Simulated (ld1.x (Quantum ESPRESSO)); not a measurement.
# Te: generating and testing an RRKJ potential

Aim: build the potential from the settings below, then test how well it stands in for the atom: other configurations, scattering, ghost states and the plane-wave cutoff that it needs.

Program: ld1.x (Quantum ESPRESSO) 7.5. Reference atom: PBEsol, scalar-relativistic, spherical and spin-unpolarised. All values are calculated.

## 1. Settings

The settings as typed:

```json
{
  "element": "tellurium (Te, Z = 52)",
  "type": "norm-conserving RRKJ (Kleinman–Bylander form)",
  "frozen core": "[Kr]",
  "valence charge": "16",
  "reference configuration": "4d10 5s2 5p1 (charge +3)",
  "partial waves": "5s (bound): rc 1.60 bohr; 4d (bound): rc 0.95 bohr; 5p (bound): rc 2.10 bohr",
  "local potential": "the p channel",
  "core correction": "not asked for"
}
```

An earlier all-electron run gives the scale for the radii.

All-electron outer shells of the reference configuration (PBEsol, scalar-relativistic, ld1.x):

| shell | level (eV) | outermost node (bohr) | outermost maximum (bohr) |
| --- | --- | --- | --- |
| 4p | -145.13 | 0.38 | 0.74 |
| 4d | -72.31 | 0.36 | 0.81 |
| 5s | -42.79 | 0.91 | 1.73 |
| 5p | -31.66 | 0.99 | 1.99 |
| 4f | -11.72 | – | 2.62 |

## 2. Generating the potential

Input file Te.in:

```
 &input
   title='Te', zed=52., rel=1, dft='PBESOL', iswitch=3,
   config='[Kr] 4d10 5s2 5p1',
   nld=3, rlderiv=2.30, eminld=-7.0, emaxld=5.0, deld=0.02
 /
 &inputp
   pseudotype=2, tm=.false., lloc=1,
   nlcc=.false.,
   file_pseudopw='Te.UPF', file_wfcaegen='ae.wfc', file_wfcncgen='nc.wfc', file_beta='beta', file_chi='chi'
 /
3
5S  1  0   2.00   0.00  1.60  1.60  0.0
4D  3  2  10.00   0.00  0.95  0.95  0.0
5P  2  1   1.00   0.00  2.10  2.10  0.0
 &test
   configts(1)='4d10 5s2 5p1'
 /
```

On the command line:

```console
ld1.x < Te.in > Te.out
```

The output, Te.out (without the banner and most projector matrices):

```text
     Program LD1 v.7.5
     --------------------------- All-electron run ----------------------------

     Te
     scalar relativistic calculation

     atomic number is 52.00
     dft =PBESOL   lsd =0 sic =0 latt =0  beta=0.20 tr2=1.0E-14
     Exchange-correlation= PBESOL
                           (   1   4  10   8   0   0   0)
     mesh =1245 r(mesh) =  99.36066 a.u. xmin = -7.00 dx = 0.01250
     1 Ry =  13.60569312 eV, c = 137.03599908

     n l     nl                  e(Ry)          e(Ha)          e(eV)
     1 0     1S 1( 2.00)     -2325.8518     -1162.9259    -31644.8256
     2 0     2S 1( 2.00)      -358.6323      -179.3161     -4879.4410
     2 1     2P 1( 6.00)      -322.2282      -161.1141     -4384.1382
     3 0     3S 1( 2.00)       -73.1840       -36.5920      -995.7196
     3 1     3P 1( 6.00)       -61.3520       -30.6760      -834.7361
     4 0     4S 1( 2.00)       -14.3376        -7.1688      -195.0736
     4 1     4P 1( 6.00)       -10.6666        -5.3333      -145.1266
     3 2     3D 1(10.00)       -43.4503       -21.7251      -591.1713
     4 2     4D 1(10.00)        -5.3147        -2.6574       -72.3104
     5 0     5S 1( 2.00)        -3.1453        -1.5726       -42.7934
     5 1     5P 1( 1.00)        -2.3273        -1.1637       -31.6649

     final scf error:  3.0E-15 reached in  26 iterations

     Etot =  -13579.155171 Ry,   -6789.577586 Ha, -184753.818130 eV

     Ekin =   14227.133040 Ry,    7113.566520 Ha,  193570.006160 eV
     Encl =  -32744.432977 Ry,  -16372.216489 Ha, -445510.706577 eV
     Eh   =    5281.531979 Ry,    2640.765989 Ha,   71858.903320 eV
     Exc  =    -343.387212 Ry,    -171.693606 Ha,   -4672.021033 eV

     normalization and overlap integrals

     s(1S/1S) =  1.000000  <r> =   0.0278  <r2> =    0.0010  r(max) =   0.0178
     s(2S/2S) =  1.000000  <r> =   0.1199  <r2> =    0.0169  r(max) =   0.1014
     s(2P/2P) =  1.000000  <r> =   0.1048  <r2> =    0.0134  r(max) =   0.0810
     s(3S/3S) =  1.000000  <r> =   0.3223  <r2> =    0.1187  r(max) =   0.2934
     s(3P/3P) =  1.000000  <r> =   0.3204  <r2> =    0.1191  r(max) =   0.2861
     s(4S/4S) =  1.000000  <r> =   0.7643  <r2> =    0.6603  r(max) =   0.7038
     s(4P/4P) =  1.000000  <r> =   0.8204  <r2> =    0.7674  r(max) =   0.7399
     s(3D/3D) =  1.000000  <r> =   0.2969  <r2> =    0.1044  r(max) =   0.2372
     s(4D/4D) =  1.000000  <r> =   0.9649  <r2> =    1.0910  r(max) =   0.8076
     s(5S/5S) =  1.000000  <r> =   1.9170  <r2> =    4.1165  r(max) =   1.7311
     s(5P/5P) =  1.000000  <r> =   2.2222  <r2> =    5.5482  r(max) =   1.9863

     ------------------------ End of All-electron run ------------------------

     --------------------- Generating NC pseudopotential ---------------------

      Generating local pot.: lloc=1, matching radius rcloc =   2.1000

      Wfc   5S  rcut= 1.606  Estimated cut-off energy=       47.15 Ry
      This function has    0 nodes for 0 < r <    1.606

      Wfc   4D  rcut= 0.950  Estimated cut-off energy=      257.17 Ry
      This function has    0 nodes for 0 < r <    0.950

     ------------------- End of pseudopotential generation -------------------

     [... the all-electron block is printed once more ...]


     Computing logarithmic derivative in   2.29338
     Message from routine run_pseudo:
     Warning: convergence not achieved
     Computing logarithmic derivative in   2.29338
     Computing the partial wave expansion
     R is outside the sphere for l=    0 j= 0.00
       no projector for channel:   1
     R is outside the sphere for l=    2 j= 0.00

     ---------------------- Testing the pseudopotential ----------------------

     Te
     scalar relativistic calculation

     atomic number is 52.00   valence charge is 16.00
     dft =PBESOL   lsd =0 sic =0 latt =0  beta=0.20 tr2=1.0E-14
     mesh =1245 r(mesh) =  99.36066 xmin = -7.00 dx = 0.01250

     n l     nl             e AE (Ry)        e PS (Ry)    De AE-PS (Ry)
     3 2     4D   1(10.00)       -5.31472       -5.31472       -0.00000
     1 0     5S   1( 2.00)       -3.14526       -3.14526        0.00001
     2 1     5P   1( 1.00)       -2.32733       -2.32733        0.00000

     eps = 5.9E-11  iter =201

     Etot =  -13579.155171 Ry,   -6789.577586 Ha, -184753.818130 eV
     Etotps =  -184.725231 Ry,     -92.362616 Ha,   -2513.314807 eV

     Ekin =     127.948943 Ry,      63.974471 Ha,    1740.834049 eV
     Encl =    -267.615292 Ry,    -133.807646 Ha,   -3641.091538 eV
     Ehrt =     128.459866 Ry,      64.229933 Ha,    1747.785509 eV
     Ecxc =     -17.899236 Ry,      -8.949618 Ha,    -243.531514 eV
     Epseu=    -155.619511 Ry,     -77.809756 Ha,   -2117.311314 eV

     ---------------------- End of pseudopotential test ----------------------
```

It took 2.9 s on 1 thread of Neoverse-V2, shared host. This counts the later configuration tests of the new file too.

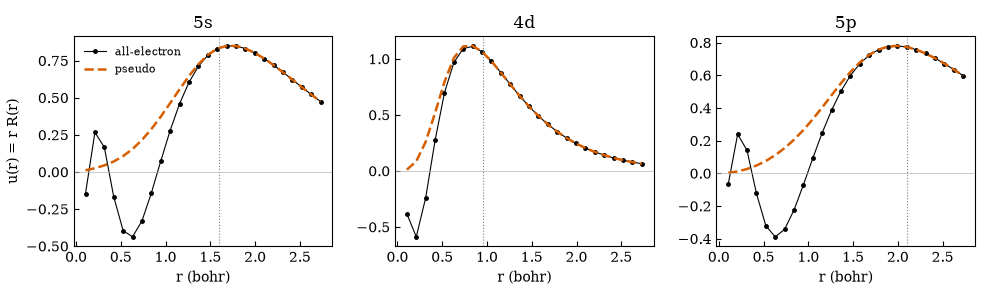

Bound waves of the atom and their pseudo partners (5s, 4d, 5p), with the matching radii dotted. The curves join 26 sampled radii, too few to resolve the innermost nodes.

## 3. Configuration tests

Input file Te.test.in:

```
 &input
   title='Te', zed=52., rel=1, dft='PBESOL', iswitch=2,
   config='[Kr] 4d10 5s2 5p1'
 /
 &test
   file_pseudo='Te.UPF', nconf=8,
   configts(1)='4d10 5s2 5p1',
   configts(2)='4d10 5s2 5p4',
   configts(3)='4d10 5s2 5p3',
   configts(4)='4d10 5s2 5p2',
   configts(5)='4d10 5s0 5p6',
   configts(6)='4d9 5s2 5p5',
   configts(7)='4d10 5s2 5p4.3',
   configts(8)='4d10 5s2 5p0'
 /
```

On the command line:

```console
ld1.x < Te.test.in > Te.test.out
```

Te.test.out, the pseudopotential blocks, each with the warnings that came before it:

```text
     Warning: convergence not achieved
     ---------------------- Testing the pseudopotential ----------------------

     Te
     scalar relativistic calculation

     atomic number is 52.00   valence charge is 16.00
     dft =PBESOL   lsd =0 sic =0 latt =0  beta=0.20 tr2=1.0E-14
     mesh =1245 r(mesh) =  99.36066 xmin = -7.00 dx = 0.01250

     n l     nl             e AE (Ry)        e PS (Ry)    De AE-PS (Ry)
     3 2     4D   1(10.00)       -5.31472       -5.31472       -0.00000
     1 0     5S   1( 2.00)       -3.14526       -3.14526        0.00001
     2 1     5P   1( 1.00)       -2.32733       -2.32733        0.00000

     eps = 1.1E-10  iter =201

     Etot =  -13579.155171 Ry,   -6789.577586 Ha, -184753.818130 eV
     Etotps =  -184.725231 Ry,     -92.362616 Ha,   -2513.314807 eV

     Ekin =     127.948943 Ry,      63.974471 Ha,    1740.834049 eV
     Encl =    -267.615292 Ry,    -133.807646 Ha,   -3641.091538 eV
     Ehrt =     128.459866 Ry,      64.229933 Ha,    1747.785509 eV
     Ecxc =     -17.899236 Ry,      -8.949618 Ha,    -243.531514 eV
     Epseu=    -155.619511 Ry,     -77.809756 Ha,   -2117.311314 eV

     ---------------------- End of pseudopotential test ----------------------

     Warning: convergence not achieved
     ---------------------- Testing the pseudopotential ----------------------

     Te
     scalar relativistic calculation

     atomic number is 52.00   valence charge is 16.00
     dft =PBESOL   lsd =0 sic =0 latt =0  beta=0.20 tr2=1.0E-14
     mesh =1245 r(mesh) =  99.36066 xmin = -7.00 dx = 0.01250

     n l     nl             e AE (Ry)        e PS (Ry)    De AE-PS (Ry)
     3 2     4D   1(10.00)       -3.05666       -3.07721        0.02055  !
     1 0     5S   1( 2.00)       -1.11363       -1.11576        0.00213
     2 1     5P   1( 4.00)       -0.43862       -0.43965        0.00103

     eps = 1.5E-11  iter =201

     Etot =  -13583.173909 Ry,   -6791.586954 Ha, -184808.495841 eV
     Etotps =  -188.747746 Ry,     -94.373873 Ha,   -2568.043912 eV
     dEtot_ae =      -4.018738 Ry
     dEtot_ps =      -4.022515 Ry,   Delta E=       0.003777 Ry

     Ekin =     129.103268 Ry,      64.551634 Ha,    1756.539446 eV
     Encl =    -303.464579 Ry,    -151.732289 Ha,   -4128.845934 eV
     Ehrt =     160.034534 Ry,      80.017267 Ha,    2177.380760 eV
     Ecxc =     -19.631004 Ry,      -9.815502 Ha,    -267.093420 eV
     Epseu=    -154.789965 Ry,     -77.394983 Ha,   -2106.024763 eV

     ---------------------- End of pseudopotential test ----------------------

     Warning: convergence not achieved
     ---------------------- Testing the pseudopotential ----------------------

     Te
     scalar relativistic calculation

     atomic number is 52.00   valence charge is 16.00
     dft =PBESOL   lsd =0 sic =0 latt =0  beta=0.20 tr2=1.0E-14
     mesh =1245 r(mesh) =  99.36066 xmin = -7.00 dx = 0.01250

     n l     nl             e AE (Ry)        e PS (Ry)    De AE-PS (Ry)
     3 2     4D   1(10.00)       -3.72087       -3.73736        0.01649  !
     1 0     5S   1( 2.00)       -1.72772       -1.72974        0.00202
     2 1     5P   1( 3.00)       -1.00816       -1.00936        0.00120

     eps = 8.5E-11  iter =201

     Etot =  -13582.457072 Ry,   -6791.228536 Ha, -184798.742778 eV
     Etotps =  -188.029577 Ry,     -94.014789 Ha,   -2558.272725 eV
     dEtot_ae =      -3.301901 Ry
     dEtot_ps =      -3.304346 Ry,   Delta E=       0.002445 Ry

     Ekin =     128.833388 Ry,      64.416694 Ha,    1752.867538 eV
     Encl =    -292.866625 Ry,    -146.433313 Ha,   -3984.653429 eV
     Ehrt =     150.054537 Ry,      75.027269 Ha,    2041.595983 eV
     Ecxc =     -19.113080 Ry,      -9.556540 Ha,    -260.046694 eV
     Epseu=    -154.937797 Ry,     -77.468899 Ha,   -2108.036123 eV

     ---------------------- End of pseudopotential test ----------------------

     Warning: convergence not achieved
     ---------------------- Testing the pseudopotential ----------------------

     Te
     scalar relativistic calculation

     atomic number is 52.00   valence charge is 16.00
     dft =PBESOL   lsd =0 sic =0 latt =0  beta=0.20 tr2=1.0E-14
     mesh =1245 r(mesh) =  99.36066 xmin = -7.00 dx = 0.01250

     n l     nl             e AE (Ry)        e PS (Ry)    De AE-PS (Ry)
     3 2     4D   1(10.00)       -4.47959       -4.48916        0.00958  !
     1 0     5S   1( 2.00)       -2.41080       -2.41211        0.00131
     2 1     5P   1( 2.00)       -1.64323       -1.64410        0.00087

     eps = 4.0E-11  iter =201

     Etot =  -13581.136391 Ry,   -6790.568195 Ha, -184780.773992 eV
     Etotps =  -186.707470 Ry,     -93.353735 Ha,   -2540.284542 eV
     dEtot_ae =      -1.981219 Ry
     dEtot_ps =      -1.982239 Ry,   Delta E=       0.001020 Ry

     Ekin =     128.441533 Ry,      64.220767 Ha,    1747.536089 eV
     Encl =    -280.816614 Ry,    -140.408307 Ha,   -3820.704671 eV
     Ehrt =     139.403466 Ry,      69.701733 Ha,    1896.680778 eV
     Ecxc =     -18.525681 Ry,      -9.262841 Ha,    -252.054733 eV
     Epseu=    -155.210175 Ry,     -77.605087 Ha,   -2111.742005 eV

     ---------------------- End of pseudopotential test ----------------------

     ---------------------- Testing the pseudopotential ----------------------

     Te
     scalar relativistic calculation

     atomic number is 52.00   valence charge is 16.00
     dft =PBESOL   lsd =0 sic =0 latt =0  beta=0.20 tr2=1.0E-14
     mesh =1245 r(mesh) =  99.36066 xmin = -7.00 dx = 0.01250

     n l     nl             e AE (Ry)        e PS (Ry)    De AE-PS (Ry)
     3 2     4D   1(10.00)       -3.25005       -3.27623        0.02617  !
     1 0     5S   1( 0.00)       -1.22087       -1.22320        0.00233
     2 1     5P   1( 6.00)       -0.51712       -0.51779        0.00067

     eps = 4.7E-15  iter = 12

     Etot =  -13581.794612 Ry,   -6790.897306 Ha, -184789.729551 eV
     Etotps =  -187.365669 Ry,     -93.682835 Ha,   -2549.239797 eV
     dEtot_ae =      -2.639441 Ry
     dEtot_ps =      -2.640438 Ry,   Delta E=       0.000997 Ry

     Ekin =     130.288387 Ry,      65.144193 Ha,    1772.663806 eV
     Encl =    -300.622516 Ry,    -150.311258 Ha,   -4090.177697 eV
     Ehrt =     157.474097 Ry,      78.737048 Ha,    2142.544234 eV
     Ecxc =     -19.418119 Ry,      -9.709060 Ha,    -264.196969 eV
     Epseu=    -155.087518 Ry,     -77.543759 Ha,   -2110.073172 eV

     ---------------------- End of pseudopotential test ----------------------

     Warning: convergence not achieved
     Warning: n=3, l=2 expected 0 nodes, found 1
     ---------------------- Testing the pseudopotential ----------------------

     Te
     scalar relativistic calculation

     atomic number is 52.00   valence charge is 16.00
     dft =PBESOL   lsd =0 sic =0 latt =0  beta=0.20 tr2=1.0E-14
     mesh =1245 r(mesh) =  99.36066 xmin = -7.00 dx = 0.01250

     n l     nl             e AE (Ry)        e PS (Ry)    De AE-PS (Ry)
     3 2     4D   1( 9.00)       -3.51262       -3.60084        0.08822  !
     1 0     5S   1( 2.00)       -1.24857       -1.25056        0.00199
     2 1     5P   1( 5.00)       -0.51626       -0.51368       -0.00259

     eps = 1.1E-10  iter =201

     Etot =  -13580.367736 Ry,   -6790.183868 Ha, -184770.315908 eV
     Etotps =  -185.885270 Ry,     -92.942635 Ha,   -2529.097937 eV
     dEtot_ae =      -1.212564 Ry
     dEtot_ps =      -1.160039 Ry,   Delta E=      -0.052526 Ry

     Ekin =     121.149332 Ry,      60.574666 Ha,    1648.320628 eV
     Encl =    -299.447830 Ry,    -149.723915 Ha,   -4074.195283 eV
     Ehrt =     154.230850 Ry,      77.115425 Ha,    2098.417616 eV
     Ecxc =     -18.903350 Ry,      -9.451675 Ha,    -257.193185 eV
     Epseu=    -142.914271 Ry,     -71.457135 Ha,   -1944.447714 eV

     ---------------------- End of pseudopotential test ----------------------

     Warning: convergence not achieved
     ---------------------- Testing the pseudopotential ----------------------

     Te
     scalar relativistic calculation

     atomic number is 52.00   valence charge is 16.00
     dft =PBESOL   lsd =0 sic =0 latt =0  beta=0.20 tr2=1.0E-14
     mesh =1245 r(mesh) =  99.36066 xmin = -7.00 dx = 0.01250

     n l     nl             e AE (Ry)        e PS (Ry)    De AE-PS (Ry)
     3 2     4D   1(10.00)       -2.88044       -2.90164        0.02120  !
     1 0     5S   1( 2.00)       -0.94720       -0.94924        0.00204
     2 1     5P   1( 4.30)       -0.28440       -0.28530        0.00090

     eps = 1.0E-10  iter =201

     Etot =  -13583.282113 Ry,   -6791.641056 Ha, -184809.968027 eV
     Etotps =  -188.856264 Ry,     -94.428132 Ha,   -2569.520377 eV
     dEtot_ae =      -4.126941 Ry
     dEtot_ps =      -4.131033 Ry,   Delta E=       0.004092 Ry

     Ekin =     129.156609 Ry,      64.578305 Ha,    1757.265190 eV
     Encl =    -306.284789 Ry,    -153.142395 Ha,   -4167.216848 eV
     Ehrt =     162.806144 Ry,      81.403072 Ha,    2215.090433 eV
     Ecxc =     -19.766447 Ry,      -9.883224 Ha,    -268.936215 eV
     Epseu=    -154.767781 Ry,     -77.383891 Ha,   -2105.722937 eV

     ---------------------- End of pseudopotential test ----------------------

     Warning: convergence not achieved
     ---------------------- Testing the pseudopotential ----------------------

     Te
     scalar relativistic calculation

     atomic number is 52.00   valence charge is 16.00
     dft =PBESOL   lsd =0 sic =0 latt =0  beta=0.20 tr2=1.0E-14
     mesh =1245 r(mesh) =  99.36066 xmin = -7.00 dx = 0.01250

     n l     nl             e AE (Ry)        e PS (Ry)    De AE-PS (Ry)
     3 2     4D   1(10.00)       -6.21503       -6.20305       -0.01198  !
     1 0     5S   1( 2.00)       -3.91848       -3.91637       -0.00212
     2 1     5P   1( 0.00)       -3.04816       -3.04638       -0.00178

     eps = 1.3E-10  iter =201

     Etot =  -13576.470756 Ry,   -6788.235378 Ha, -184717.294797 eV
     Etotps =  -182.040872 Ry,     -91.020436 Ha,   -2476.792235 eV
     dEtot_ae =       2.684415 Ry
     dEtot_ps =       2.684360 Ry,   Delta E=       0.000056 Ry

     Ekin =     127.379972 Ry,      63.689986 Ha,    1733.092804 eV
     Encl =    -253.446502 Ry,    -126.723251 Ha,   -3448.315332 eV
     Ehrt =     117.470807 Ry,      58.735403 Ha,    1598.271745 eV
     Ecxc =     -17.259977 Ry,      -8.629989 Ha,    -234.833953 eV
     Epseu=    -156.185170 Ry,     -78.092585 Ha,   -2125.007498 eV

     ---------------------- End of pseudopotential test ----------------------
```

Energies count from the reference configuration 4d10 5s2 5p1; the error is all-electron less pseudo. A star marks tests that logged a warning.

```tsv
valence configuration	charge	ΔE all-electron (eV)	error AE − PS (meV)
4d10 5s2 5p4 *	0	-54.678	+51
4d10 5s2 5p3 *	+1	-44.925	+33
4d10 5s2 5p2 *	+2	-26.956	+14
4d10 5s0 5p6	0	-35.911	+14
4d9 5s2 5p5 *	0	-16.498	-715
4d10 5s2 5p4.3 *	-0.3	-56.150	+56
4d10 5s2 5p0 *	+4	36.523	+0.8
```

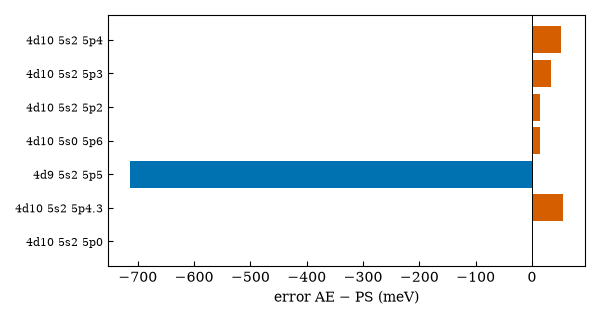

Error of the potential in each test configuration.

## 4. Logarithmic derivatives

Taken from the files of the generation run. The phase is arctan(r·u′/u) with u = r·R, unwrapped, with energies in Ry. A pole is an energy at which the radial function vanishes at the test radius. The pseudo phase is shifted by a multiple of π to meet the all-electron one at the reference energy. Levels narrower than the energy grid can be missing from the poles. The last column is the largest difference on the grid between −1 and +1 Ry.

```tsv
channel	radius (bohr)	reference (Ry)	poles AE	poles PS	window around the reference with phases within 0.05 rad (Ry)	largest difference near zero (rad)
s	2.29	-3.15	-1.42	-1.51, 3.18	below -0.1	0.200
p	2.29	-2.33	0.17	0.05	below 2.2	0.017
d	2.29	-5.31	-5.23, 2.92	-5.23	below -2.5	0.937
```

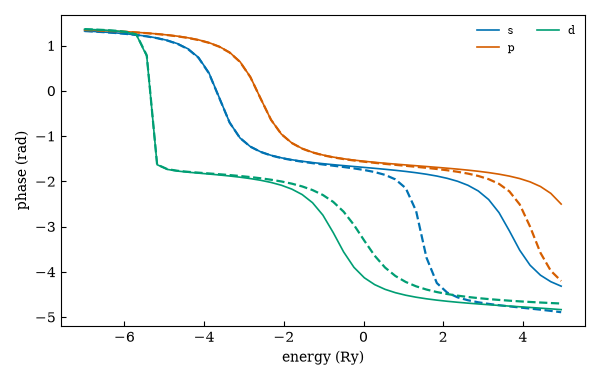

All-electron (solid) and pseudo (dashed) phases against energy.

## 5. Cutoff and ghost test in a Bessel basis

This step uses the generator's waves and projectors in a separate script. Basis: spherical Bessel functions vanishing at 20 bohr, q² up to the cutoff; potential fixed at the reference.

All-electron valence levels (Ry): 5s -3.1453, 4d -5.3147, 5p -2.3273. The lowest levels of each channel (Ry) by cutoff; the last column sums, over occupied levels, occupation times the distance from the level at 400 Ry. A positive value at high cutoff is not a bound level.

```csv
cutoff (Ry),s #1,d #1,p #1,f #1,Σ f·Δε (mRy)
8,-3.0708,-1.6549,-2.2904,-0.7214,36785.5
25,-3.1414,-2.6244,-2.3264,-0.7236,26913.2
50,-3.1452,-4.9393,-2.3273,-0.7237,3756.4
100,-3.1453,-5.3058,-2.3273,-0.7237,91.2
180,-3.1453,-5.3139,-2.3273,-0.7237,10.1
200,-3.1453,-5.3146,-2.3273,-0.7237,3.2
300,-3.1453,-5.3148,-2.3273,-0.7237,0.5
400,-3.1453,-5.3149,-2.3273,-0.7237,0.0
```

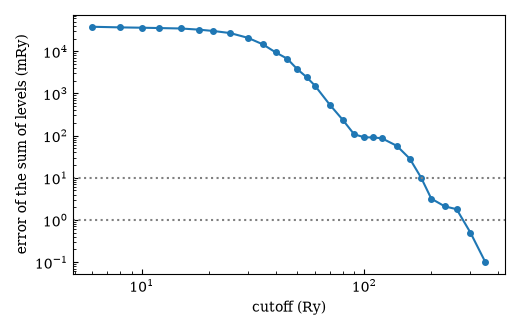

Occupation-weighted error of the valence levels against the cutoff; the dotted lines mark 10 and 1 mRy.

The sum stays within 10 mRy from 200 Ry and within 1 mRy from 300 Ry. The sum leaves out empty levels, which can need more. Ghost test: no level below the all-electron spectrum of its channel (s, d, p, f tested).

## 6. Outcome

| quantity | value |
| --- | --- |
| cutoffs for 10 and 1 mRy, occupied levels | 200 Ry and 300 Ry |
| bound ghosts | none found |
| largest test error (AE − PS) | -715 meV, for 4d9 5s2 5p5 (one of 7 tests with a warning) |
| largest phase difference near zero energy, channels read | 0.937 rad |

The worst unpolarised test, 4d9 5s2 5p5, is off by 715 meV on 16.5 eV; by total energies transferability rates as poor. It counts as very hard, with 200 Ry needed at the looser tolerance. The slowest occupied level is 4d: taken alone it needs 200 Ry to come within 1 mRy, against 35 Ry for 5s. The Bessel-basis test finds no level below the valence levels. Near zero energy the largest phase difference among the channels read is 0.94 rad, in the d channel. These are tests on the free atom; a crystal test is still owed.
